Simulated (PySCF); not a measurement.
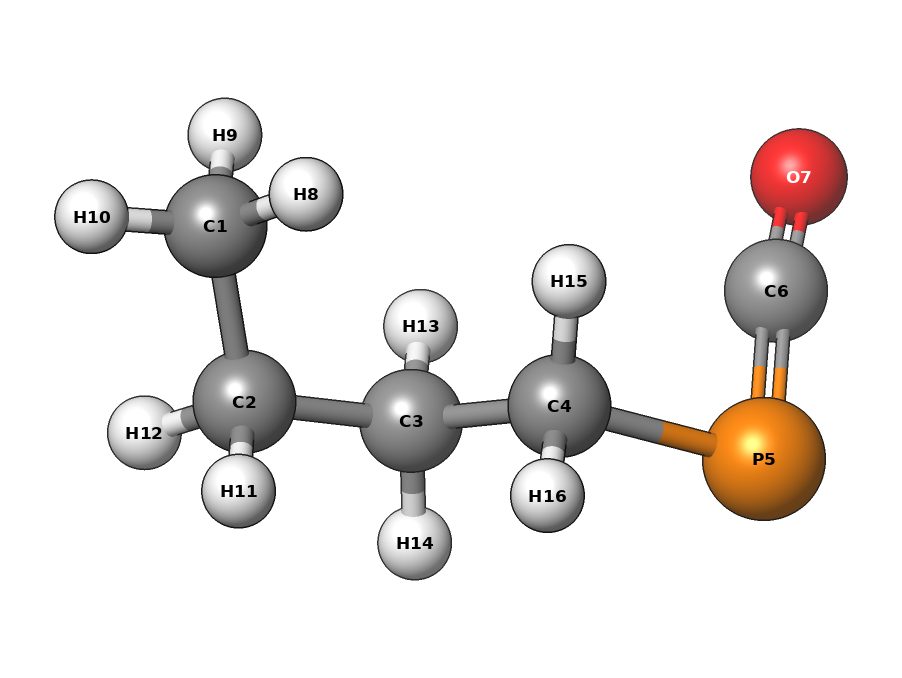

Computed geometry: GFN2-xTB optimisation. No frequency run is at hand to confirm it as a minimum. Properties computed with B3LYP/pcJ-1 indirect spin-spin coupling, non-relativistic, gas phase (PySCF 2.14.0). Isotopes: 13C, 1H, 17O, 31P.

Give the spin–spin coupling constants of these pairs, with the number of bonds between them: C4/P5, P5/C6, C3/P5, P5/H15, P5/O7, P5/H16, C2/P5, P5/H13, P5/H14.

```
   pair  bonds apart  J (Hz)
 C4, P5            1   −38.2
 P5, C6            1   −90.6
 C3, P5            2    −3.5
P5, H15            2    −5.4
 P5, O7            2    11.4
P5, H16            2    48.0
 C2, P5            3     7.5
P5, H13            3     2.7
P5, H14            3     6.6
```

The geometry is semi-empirical. Around P such bond lengths and angles can be off by a tenth of an ångström or more and by several degrees, and values that hang on the shape move with them.

Time and hardware: the B3LYP/pcJ-1 indirect spin-spin coupling run behind this (16 atoms in its input) took 90 s of wall time on one thread of Intel Xeon Platinum 8375C, with a peak memory of 1.2 GiB. The host was shared with other jobs.
